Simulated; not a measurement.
# AlHF: geometry relaxation

AlHF, multiplicity 2, computed with B3LYP/def2-SVP, UKS.

Figures and captions count atoms from 1; the log counts them from 0 in places.

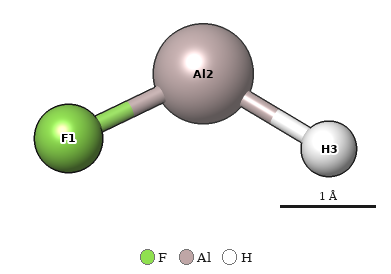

**Figure 1.** The starting structure (ball-and-stick view, seen at a tilt; atoms are numbered from 1 in the order of the input). Sticks mark near contacts.

Results in brief:

```json
{"quantity": "outcome", "value": "converged"}
{"quantity": "total energy", "value": "−342.751760 hartree"}
{"quantity": "basis functions", "value": "37"}
{"quantity": "largest force", "value": "0.007 eV/Å"}
{"quantity": "⟨S²⟩", "value": "0.753"}
{"quantity": "SCF solution under orbital rotations", "value": "stable"}
{"quantity": "dipole moment", "value": "1.58 D"}
{"quantity": "hardware", "value": "1 thread of Arm Neoverse V1, 24 GiB of memory available, shared host"}
{"quantity": "wall time", "value": "4.8 s"}
{"quantity": "peak memory", "value": "0.11 GiB"}
```

The input:
```yaml
crystal:
  periodic: [false, false, false]
  atoms:
    - {symbol: F, position_ang: [-2.002000, -1.487800, 0.716500]}
    - {symbol: Al, position_ang: [-0.491500, -1.327100, 0.066600]}
    - {symbol: H, position_ang: [0.204000, -2.659900, -0.422600]}
basis:
  gaussian:
    orbitals: def2-SVP
relax: {}
hamiltonian:
  xc: {name: B3LYP}
magnetization:
  spin_polarized: true
  initial_magnetization: 1
```

Launch command:
```bash
dft run run.yaml --threads 1 --pin off --max-ram 3480MiB --events-out events.jsonl --progress --plain --runs-dir runs
```

Log:
```
The last accepted step is kept in runs//last_step.txt (removed where the run ends without a failure and the disk answers)
Functional definition: B3LYP
  name "B3LYP"
  parameter a0 = 0.2
  parameter ax = 0.72
  parameter ac = 0.81
  exchange = (1 - a0 - ax)*slater_x + ax*b88_x + a0*exact_x
  correlation = (1 - ac)*vwn_rpa_c + ac*lyp_c
360 factors; integrals over basis functions are off by at most 3.3e-4 eV
mean field evaluation 1: about -9324.2973 eV, gradient 2.6e1 eV
mean field evaluation 2: about -9315.5419 eV, gradient 5.8e1 eV
mean field evaluation 4: about -9326.7254 eV, gradient 7.9e-1 eV
mean field evaluation 8: about -9326.7367 eV, gradient 7.7e-3 eV
mean field -9326.73668242 eV, -342.7512511898 hartree, gradient 4.6e-5 eV, S^2 0.752583; 0 other end points of the search recorded, 0 dependent functions left out
the calculation of the forces begins
reference -9326.73687366 eV, -342.7512582177 hartree; 12, 11 occupied and 25, 26 virtual orbitals, 360 factors
relax step   1: F+E_penalty+E_count = -9326.73668242 eV  Δ(F+E_penalty+E_count) = +0.000e0 eV  max|allowed force component| = 6.154e-1 eV/Å  Δτ_max = 0.0000 Å  (24 SCF iters, accepted)
these checks for a lower state are left out or cut short: starts, cluster_reference, orbital_swaps, neighbouring_geometries, increment
360 factors; integrals over basis functions are off by at most 3.4e-4 eV
mean field evaluation 16: about -9326.7409 eV, gradient 5.1e-1 eV
mean field -9326.74756925 eV, -342.7516512734 hartree, gradient 7.9e-5 eV, S^2 0.752820; 0 other end points of the search recorded, 0 dependent functions left out
the calculation of the forces begins
reference -9326.74776047 eV, -342.7516583006 hartree; 12, 11 occupied and 25, 26 virtual orbitals, 360 factors
relax step   2: F+E_penalty+E_count = -9326.74756925 eV  Δ(F+E_penalty+E_count) = -1.089e-2 eV  max|allowed force component| = 3.442e-1 eV/Å  Δτ_max = 0.0179 Å  (26 SCF iters, accepted)
these checks for a lower state are left out or cut short: starts, cluster_reference, orbital_swaps, neighbouring_geometries, increment
360 factors; integrals over basis functions are off by at most 3.4e-4 eV
mean field -9326.75031652 eV, -342.7517522338 hartree, gradient 7.2e-5 eV, S^2 0.752923; 0 other end points of the search recorded, 0 dependent functions left out
the calculation of the forces begins
reference -9326.75050759 eV, -342.7517592555 hartree; 12, 11 occupied and 25, 26 virtual orbitals, 360 factors
relax step   3: F+E_penalty+E_count = -9326.75031652 eV  Δ(F+E_penalty+E_count) = -2.747e-3 eV  max|allowed force component| = 3.004e-2 eV/Å  Δτ_max = 0.0088 Å  (27 SCF iters, accepted)
these checks for a lower state are left out or cut short: starts, cluster_reference, orbital_swaps, neighbouring_geometries, increment
360 factors; integrals over basis functions are off by at most 3.4e-4 eV
mean field evaluation 32: about -9326.7503 eV, gradient 3.5e-5 eV
mean field -9326.75032615 eV, -342.7517525877 hartree, gradient 3.5e-5 eV, S^2 0.752926; 0 other end points of the search recorded, 0 dependent functions left out
the calculation of the forces begins
reference -9326.75051716 eV, -342.7517596071 hartree; 12, 11 occupied and 25, 26 virtual orbitals, 360 factors
relax step   4: F+E_penalty+E_count = -9326.75032615 eV  Δ(F+E_penalty+E_count) = -9.631e-6 eV  max|allowed force component| = 6.573e-3 eV/Å  Δτ_max = 0.0016 Å  (19 SCF iters, accepted)
```

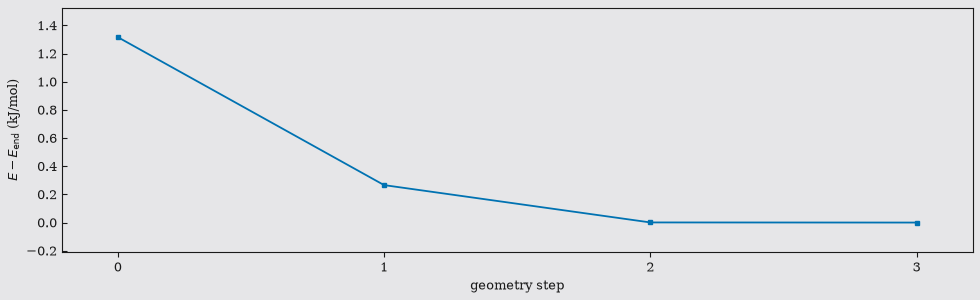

**Figure 2.** Progress of the relaxation, step by step (the first geometry is step 0 here and step 1 in the log).

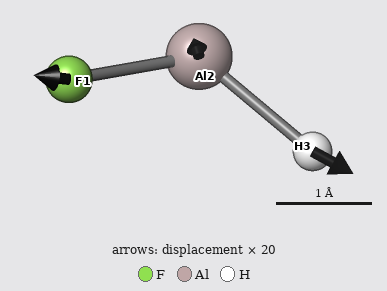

**Figure 3.** The starting structure with the displacements as black arrows, magnified 20 times (ball-and-stick view, seen at a tilt). The two geometries are laid on each other by the best rigid fit. The largest move after the best rigid fit is that of H3, 0.025 Å. By element the largest moves are H 0.025 Å, F 0.020 Å, Al 0.012 Å. Distances before and after: Al2–H3 1.581 → 1.614 Å, F1–Al2 1.652 → 1.674 Å. After 3 geometry steps the energy has fallen by 1.32 kJ/mol. Largest force component: 0.62 eV/Å at the start, 0.0066 eV/Å at the end. (Atoms are counted from 1 in the order of the input.)

```
360 factors; integrals over basis functions are off by at most 3.4e-4 eV
mean field -9326.75032615 eV, -342.7517525877 hartree, gradient 3.5e-5 eV, S^2 0.752926; 1 other end points of the search recorded, 0 dependent functions left out
the calculation of the forces begins
reference -9326.75051716 eV, -342.7517596071 hartree; 12, 11 occupied and 25, 26 virtual orbitals, 360 factors
Total energy: -9326.75051716 eV, -342.7517596071 hartree
Atom 0 at    -2.019788    -1.483345     0.725011 Å, force    -0.001284     0.003771     0.001080 eV/Å
Atom 1 at    -0.489474    -1.315147     0.067313 Å, force    -0.001649    -0.006573    -0.000154 eV/Å
Atom 2 at     0.219762    -2.676307    -0.431824 Å, force     0.002934     0.002802    -0.000926 eV/Å
Dipole moment:     0.284351     0.126599    -0.109334 e Å
```

Trajectory as extended XYZ (Å, eV, eV/Å), 4 frames, from step=1 to step=4:
```
3
Properties=species:S:1:pos:R:3:forces:R:3 step=1 energy=-9326.73668
F    -2.0020   -1.4878    0.7165   -0.6154  -0.0619   0.2653
Al   -0.4915   -1.3271    0.0666    0.4368   0.3963  -0.1407
H     0.2040   -2.6599   -0.4226    0.1786  -0.3345  -0.1246
3
Properties=species:S:1:pos:R:3:forces:R:3 step=2 energy=-9326.74757
F    -2.0121   -1.4836    0.7216   -0.3442  -0.0386   0.1478
Al   -0.4933   -1.3198    0.0684    0.3027   0.1209  -0.1183
H     0.2159   -2.6714   -0.4295    0.0415  -0.0823  -0.0296
3
Properties=species:S:1:pos:R:3:forces:R:3 step=3 energy=-9326.75032
F    -2.0200   -1.4822    0.7253   -0.0270  -0.0042   0.0114
Al   -0.4905   -1.3163    0.0676    0.0300   0.0012  -0.0132
H     0.2211   -2.6763   -0.4324   -0.0030   0.0030   0.0018
3
Properties=species:S:1:pos:R:3:forces:R:3 step=4 energy=-9326.75033
F    -2.0198   -1.4833    0.7250   -0.0013   0.0038   0.0011
Al   -0.4895   -1.3151    0.0673   -0.0016  -0.0066  -0.0002
H     0.2198   -2.6763   -0.4318    0.0029   0.0028  -0.0009
```

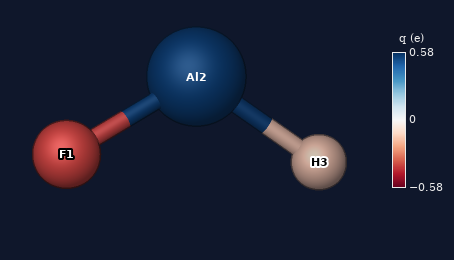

**Figure 4.** Mulliken charges, as the colour of each atom (ball-and-stick view, seen at a tilt; atoms are numbered from 1 in the order of the input). By element: F −0.40, Al +0.56 and H −0.16 e.
